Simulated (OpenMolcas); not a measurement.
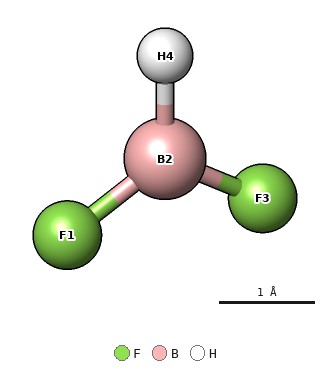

Fig. 1: The input geometry (ball-and-stick view, seen at an oblique angle; atoms are numbered from 1 in the order of the input). Bond lengths as drawn: B–F 1.31 Å and B–H 1.19 Å.

**Excited-state calculation, with input and output: BHF2 (part 1 of 3)**

System: BHF2.
Method: CASSCF/def2-TZVP (OpenMolcas 26.06).

The geometry comes from this level: PBE0-D4/def2-TZVP.

Log:
```
--- Start Module: gateway ---

                                              &GATEWAY

                       available to each process: 1.9 GB of memory, 1 thread

++    Symmetry information:
      ---------------------

                    Character Table for C1

                             E
                    a        1  x, y, xy, Rz, z, xz, Ry, yz, Rx, I
--

++    Basis set information:
      ----------------------

      Basis set label: F.DEF2-TZVP.........

      Electronic valence basis set:
      ------------------
      Associated Effective Charge   9.000000 au
      Associated Actual Charge      9.000000 au
      Nuclear Model: Point charge

      Shell  nPrim  nBasis  Cartesian Spherical Contaminant
         s      11       5        X
         p       6       3        X
         d       2       2                 X
         f       1       1                 X

      Basis set label: B.DEF2-TZVP.........

      Electronic valence basis set:
      ------------------
      Associated Effective Charge   5.000000 au
      Associated Actual Charge      5.000000 au
      Nuclear Model: Point charge

      Shell  nPrim  nBasis  Cartesian Spherical Contaminant
         s      11       5        X
         p       6       3        X
         d       2       2                 X
         f       1       1                 X

      Basis set label: F.DEF2-TZVP.........

      Electronic valence basis set:
      ------------------
      Associated Effective Charge   9.000000 au
      Associated Actual Charge      9.000000 au
      Nuclear Model: Point charge

      Shell  nPrim  nBasis  Cartesian Spherical Contaminant
         s      11       5        X
         p       6       3        X
         d       2       2                 X
         f       1       1                 X

      Basis set label: H.DEF2-TZVP.........

      Electronic valence basis set:
      ------------------
      Associated Effective Charge   1.000000 au
      Associated Actual Charge      1.000000 au
      Nuclear Model: Point charge

      Shell  nPrim  nBasis  Cartesian Spherical Contaminant
         s       5       3        X
         p       1       1        X
--

++    Molecular structure info:
      -------------------------

                    ************************************************
                    **** Cartesian Coordinates / bohr, angstrom ****
                    ************************************************

     Center  Label                x              y              z                     x              y              z
        1      F1               2.181311       0.863416      -0.683892              1.154300       0.456900      -0.361900
        2      B2              -0.003590      -0.058582       0.047621             -0.001900      -0.031000       0.025200
        3      F3              -2.070006       0.999098      -0.829401             -1.095400       0.528700      -0.438900
        4      H4              -0.107714      -1.803933       1.465672             -0.057000      -0.954600       0.775600

                    ***************************************
                    *    InterNuclear Distances / bohr    *
                    ***************************************

               1 F1            2 B2            3 F3            4 H4
    1 F1       0.000000
    2 B2       2.481730        0.000000
    3 F3       4.255970        2.481517        0.000000
    4 H4       4.120074        2.251213        4.120064        0.000000

                    *******************************************
                    *    InterNuclear Distances / angstrom    *
                    *******************************************

               1 F1            2 B2            3 F3            4 H4
    1 F1       0.000000
    2 B2       1.313275        0.000000
    3 F3       2.252162        1.313162        0.000000
    4 H4       2.180249        1.191291        2.180244        0.000000

                    **************************************
                    *    Valence Bond Angles / degree    *
                    **************************************
                          Atom centers                 Phi
                      1 F1       2 B2       3 F3       118.07
                      1 F1       2 B2       4 H4       120.96
                      3 F3       2 B2       4 H4       120.97
--

            Nuclear Potential Energy             61.88855474 au

--- Stop Module: gateway /rc=_RC_ALL_IS_WELL_ ---

--- Start Module: seward ---

                                              &SEWARD

                       available to each process: 1.9 GB of memory, 1 thread

               SEWARD will generate:
                  Multipole Moment integrals up to order  2
                  Kinetic Energy integrals
                  Nuclear Attraction integrals (point charge)
                  One-Electron Hamiltonian integrals
                  Velocity integrals
                  Orbital angular momentum around (  0.0393   0.6583  -0.5348 )
                  Velocity quadrupole around (  0.0393   0.6583  -0.5348 )
                  RI decomposed two-electron repulsion integrals stored Cholesky style
                   - acCD auxiliary basis
                   - CD Threshold:   1.00E-04

                   Integrals are discarded if absolute value <: 1.00E-14
                   Integral cutoff threshold is set to       <: 1.00E-16

            Nuclear Potential Energy             61.88855474 au

      Basis set specifications :
      Symmetry species         a
      Basis functions           99

--- Stop Module: seward /rc=_RC_ALL_IS_WELL_ ---
--- Module seward spent 1 second ---

--- Start Module: rasscf ---

                                              &RASSCF

                       available to each process: 1.9 GB of memory, 1 thread

      Header of the ONEINT file:
      --------------------------

      OrdInt status: non-squared

      Cartesian coordinates in angstrom:
      -----------------------------------------------------
      No.  Label        X            Y            Z
      -----------------------------------------------------
       1   F1         1.15430000   0.45690000  -0.36190000
       2   B2        -0.00190000  -0.03100000   0.02520000
       3   F3        -1.09540000   0.52870000  -0.43890000
       4   H4        -0.05700000  -0.95460000   0.77560000
      -----------------------------------------------------
      Nuclear repulsion energy =   61.88855474

++    Wave function specifications:
      -----------------------------

      Number of closed shell electrons          20
      Number of electrons in active shells       4
      Max number of holes in RAS1 space          0
      Max nr of electrons in RAS3 space          0
      Number of inactive orbitals               10
      Number of active orbitals                  4
      Number of secondary orbitals              85
      Spin quantum number                      0.0
      State symmetry                             1
--

++    Orbital specifications:
      -----------------------

      Symmetry species                           1
                                                 a
      Frozen orbitals                            0
      Inactive orbitals                         10
      Active orbitals                            4
      RAS1 orbitals                              0
      RAS2 orbitals                              4
      RAS3 orbitals                              0
      Secondary orbitals                        85
      Deleted orbitals                           0
      Number of basis functions                 99
--

++    CI expansion specifications:
      ----------------------------

      Number of CSFs                            20
      Number of spin combinations               21
      Number of determinants                    36
      Number of root(s) required                 6
      Root chosen for geometry opt.              6
      CI roots used                              1     2     3     4     5     6
      weights                                0.167 0.167 0.167 0.167 0.167 0.167
      highest root included in the CI            6
      max. size of the explicit Hamiltonian     20
--

++    Optimization specifications:
      ----------------------------

      RASSCF algorithm: LK RI/DF
      Maximum number of macro iterations       200
      Maximum number of SX iterations          100
      Threshold for RASSCF energy            1.000E-08
      Threshold for max MO rotation          1.000E-01
      Threshold for max BLB element          1.000E-04
      Level shift parameter                  5.000E-01
      Make Quasi-Newton update
--

      The MO-coefficients are taken from the file:
      step1.ScfOrb
      Title: SCF orbitals

      Total molecular charge    0.00

      ************************************************************************************************************************
      *                                            Wave function control section                                             *
      ************************************************************************************************************************

                                         RASSCF iterations: Energy and convergence statistics
                                         ----------------------------------------------------

          iter iter root      energy       change     param      element    value   shift minimum  type update hh:mm:ss
 Nr of preliminary CI iterations:   1
        1   1    7    0  -223.87511726    0.00E+00   1.16E-01*   9  29 1 -7.42E-02*  0.34   0.00    SX    NO    0:00:00
        2   1   12    0  -223.90472267   -2.96E-02*  8.03E-02   13  17 1  4.19E-02*  0.34   0.00    SX    NO    0:00:00
        3   1    6    0  -223.91436036   -9.64E-03*  5.77E-02   13  17 1  3.02E-02*  0.34   0.00    SX    NO    0:00:00
        4   1    6    0  -223.91897703   -4.62E-03*  4.18E-02   13  17 1  2.19E-02*  0.35   0.00    SX    NO    0:00:00
        5   1    6    0  -223.92137881   -2.40E-03*  5.40E-02   13  17 1  1.56E-02*  0.35   2.50    LS   YES    0:00:00
        6   1    5    0  -223.92324887   -1.87E-03*  5.55E-02    9  65 1  8.54E-03*  0.35   1.83    QN   YES    0:00:00
        7   1    5    0  -223.92437846   -1.13E-03* -2.25E-02   10  25 1  2.65E-03*  0.35   1.17    QN   YES    0:00:00
        8   1    5    0  -223.92460794   -2.29E-04*  4.90E-02   13  17 1 -2.54E-03*  0.36   2.39    QN   YES    0:00:00
        9   1    5    0  -223.92494189   -3.34E-04*  4.47E-02   13  17 1 -3.79E-03*  0.36   1.69    QN   YES    0:00:00
       10   1    5    0  -223.92514686   -2.05E-04* -2.98E-02   13  17 1 -3.12E-03*  0.36   1.61    QN   YES    0:00:00
       11   1    5    0  -223.92525396   -1.07E-04* -1.15E-02   10  25 1 -1.84E-03*  0.36   1.50    QN   YES    0:00:00
       12   1    4    0  -223.92529697   -4.30E-05*  3.25E-03   10  25 1 -9.65E-04*  0.36   1.38    QN   YES    0:00:00
       13   1    4    0  -223.92530809   -1.11E-05*  1.83E-03    8  12 1  4.94E-04*  0.35   1.32    QN   YES    0:00:00
       14   1    4    0  -223.92531090   -2.81E-06*  1.63E-03   13  21 1  2.75E-04*  0.36   1.47    QN   YES    0:00:00
       15   1    4    0  -223.92531214   -1.25E-06*  1.24E-03   13  21 1  2.14E-04*  0.36   1.49    QN   YES    0:00:00
       16   1    4    0  -223.92531279   -6.43E-07* -1.00E-03    6  12 1  1.41E-04*  0.36   1.51    QN   YES    0:00:00
       17   1    4    0  -223.92531319   -4.05E-07* -1.74E-03    6  12 1  1.25E-04*  0.36   1.61    QN   YES    0:00:00
       18   1    4    0  -223.92531366   -4.64E-07* -4.62E-03   13  21 1 -1.44E-04*  0.36   1.71    QN   YES    0:00:00
       19   1    4    0  -223.92531477   -1.12E-06* -1.83E-02   13  21 1 -2.89E-04*  0.36   1.51    QN   YES    0:00:00
       20   1    4    0  -223.92532044   -5.66E-06* -2.05E-01*  13  21 1 -6.54E-04*  0.36   1.28    QN   YES    0:00:00
       21   1    6    0  -223.92537581   -5.54E-05* -1.26E-01*   8  12 1 -6.74E-03*  0.36   0.70    QN   YES    0:00:00
       22   1    5    0  -223.92537468    1.13E-06* -4.62E-02    7  31 1  4.02E-03*  0.36   0.41    LS   YES    0:00:00
       23   1    5    0  -223.92540888   -3.42E-05*  8.73E-03    8  12 1 -3.20E-03*  0.36   2.50    SX   YES    0:00:00
       24   1    5    0  -223.92560156   -1.93E-04*  3.53E-01*   8  12 1 -2.92E-03*  0.36   2.48    QN   YES    0:00:00
       25   1    6    0  -223.92674048   -1.14E-03*  1.39E-01*  10  65 1  1.69E-02*  0.36   0.70    QN   YES    0:00:00
       26   1    6    0  -223.92814247   -1.40E-03* -8.02E-02    8  12 1 -7.19E-03*  0.36   0.83    QN   YES    0:00:00
       27   1    6    0  -223.92993901   -1.80E-03* -1.84E-01*  13  21 1  7.69E-03*  0.36   2.25    QN   YES    0:00:00
       28   1    6    0  -223.93094061   -1.00E-03*  7.19E-02   13  21 1  7.61E-03*  0.35   0.66    QN   YES    0:00:00
       29   1    6    0  -223.93183858   -8.98E-04*  2.18E-02   13  21 1  4.70E-03*  0.35   1.14    QN   YES    0:00:00
       30   1    6    0  -223.93204736   -2.09E-04*  1.54E-02   13  21 1  3.20E-03*  0.35   1.65    QN   YES    0:00:00
       31   1    5    0  -223.93218189   -1.35E-04*  9.40E-03    7  20 1 -1.79E-03*  0.35   1.38    QN   YES    0:00:00
       32   1    5    0  -223.93222167   -3.98E-05* -1.11E-02    7  20 1 -8.71E-04*  0.35   1.69    QN   YES    0:00:00
       33   1    5    0  -223.93224367   -2.20E-05*  7.42E-03   13  21 1 -9.49E-04*  0.35   1.74    QN   YES    0:00:00
       34   1    5    0  -223.93225609   -1.24E-05* -3.94E-03   13  21 1 -5.58E-04*  0.35   1.52    QN   YES    0:00:00
       35   1    5    0  -223.93226098   -4.89E-06* -2.05E-03    7  20 1  5.23E-04*  0.35   1.49    QN   YES    0:00:00
       36   1    5    0  -223.93226288   -1.90E-06* -1.38E-03    7  20 1  3.75E-04*  0.35   1.52    QN   YES    0:00:00
       37   1    4    0  -223.93226372   -8.37E-07* -1.02E-03   13  21 1  1.61E-04*  0.35   1.50    QN   YES    0:00:00
       38   1    4    0  -223.93226407   -3.45E-07* -5.63E-04   13  21 1  8.60E-05   0.35   1.36    QN   YES    0:00:00
       39   1    4    0  -223.93226416   -9.06E-08* -2.87E-04    7  20 1 -3.24E-05   0.35   1.32    QN   YES    0:00:00
       40   1    4    0  -223.93226418   -2.12E-08* -2.44E-04    7  20 1 -2.07E-05   0.35   1.50    QN   YES    0:00:00
       41   1    4    0  -223.93226419   -1.04E-08* -2.99E-04   13  21 1 -1.75E-05   0.35   1.81    QN   YES    0:00:00
       42   1    4    0  -223.93226420   -8.73E-09   2.39E-04   13  21 1 -1.38E-05   0.35   1.62    QN   YES    0:00:00
      Convergence after 42 iterations
       43   1    4    0  -223.93226420   -4.98E-09   2.39E-04    9  13 1 -9.44E-06   0.35   1.62    QN   YES    0:00:00

      ************************************************************************************************************************
                                                      Wave function printout:
                       occupation of active orbitals, and spin coupling of open shells (u,d: Spin up or down)
      ************************************************************************************************************************

      Note: transformation to natural orbitals
      has been made, which may change the order of the CSFs.

      printout of CI-coefficients larger than  0.05 for root  1
      energy=    -224.343487
      conf/sym  1111     Coeff  Weight
             1  2200   0.99911 0.99821

      printout of CI-coefficients larger than  0.05 for root  2
      energy=    -223.989932
      conf/sym  1111     Coeff  Weight
             2  2ud0   0.99475 0.98952
            15  uudd  -0.07087 0.00502

      printout of CI-coefficients larger than  0.05 for root  3
      energy=    -223.916908
      conf/sym  1111     Coeff  Weight
             4  u2d0  -0.99052 0.98114
            15  uudd  -0.11979 0.01435

      printout of CI-coefficients larger than  0.05 for root  4
      energy=    -223.899670
      conf/sym  1111     Coeff  Weight
             3  2u0d   0.98271 0.96572
             5  u20d  -0.15740 0.02477
             6  2020   0.06159 0.00379

      printout of CI-coefficients larger than  0.05 for root  5
      energy=    -223.826427
      conf/sym  1111     Coeff  Weight
             3  2u0d  -0.15733 0.02475
             5  u20d  -0.98187 0.96406
             8  2002  -0.06795 0.00462
            12  0220  -0.05267 0.00277

      printout of CI-coefficients larger than  0.05 for root  6
      energy=    -223.617161
      conf/sym  1111     Coeff  Weight
             3  2u0d   0.05717 0.00327
             5  u20d  -0.06478 0.00420
             6  2020  -0.80985 0.65586
             8  2002   0.13351 0.01783
             9  ud20   0.05108 0.00261
            12  0220   0.55415 0.30708
            14  0202  -0.09424 0.00888

      Natural orbitals and occupation numbers for root  1
      sym 1:   1.999973   1.997925   0.001819   0.000283

      Natural orbitals and occupation numbers for root  2
      sym 1:   1.992977   1.000680   1.000000   0.006344

      Natural orbitals and occupation numbers for root  3
      sym 1:   1.002240   1.986905   1.000000   0.010855

      Natural orbitals and occupation numbers for root  4
      sym 1:   1.992347   1.036695   0.010296   0.960663

      Natural orbitals and occupation numbers for root  5
      sym 1:   0.971108   1.991140   0.009956   1.027795

      Natural orbitals and occupation numbers for root  6
      sym 1:   1.361774   0.646251   1.931218   0.060757

      ************************************************************************************************************************
      *                                                    Final results                                                     *
      ************************************************************************************************************************

++    Final optimization conditions:
      ------------------------------

      Average CI energy                            -223.93226420
      RASSCF energy for state  6                   -223.61716136
      Super-CI energy                                -0.00000000
      RASSCF energy change                           -0.00000000
      Max change in MO coefficients              -3.089E-04
      Max non-diagonal density matrix element     2.386E-04
      Maximum BLB matrix element                 -9.436E-06
      (orbital pair   9,  13 in symmetry   1)
      Norm of electronic gradient            3.708E-01
--

      Final state energy(ies):
      ------------------------

::    RASSCF root number  1 Total energy:   -224.34348703
::    RASSCF root number  2 Total energy:   -223.98993172
::    RASSCF root number  3 Total energy:   -223.91690763
::    RASSCF root number  4 Total energy:   -223.89967011
::    RASSCF root number  5 Total energy:   -223.82642736
::    RASSCF root number  6 Total energy:   -223.61716136

++    Molecular orbitals:
      -------------------

      Pseudonatural active orbitals and approximate occupation numbers

      MOLECULAR ORBITALS FOR SYMMETRY SPECIES 1: a
```

Cost: the OpenMolcas run behind this (4 atoms in its input) took 17 s on one thread of AMD EPYC 7R43 (Zen 3). Launch command: `pymolcas step2.inp > step2.log`. The host was shared with other jobs.
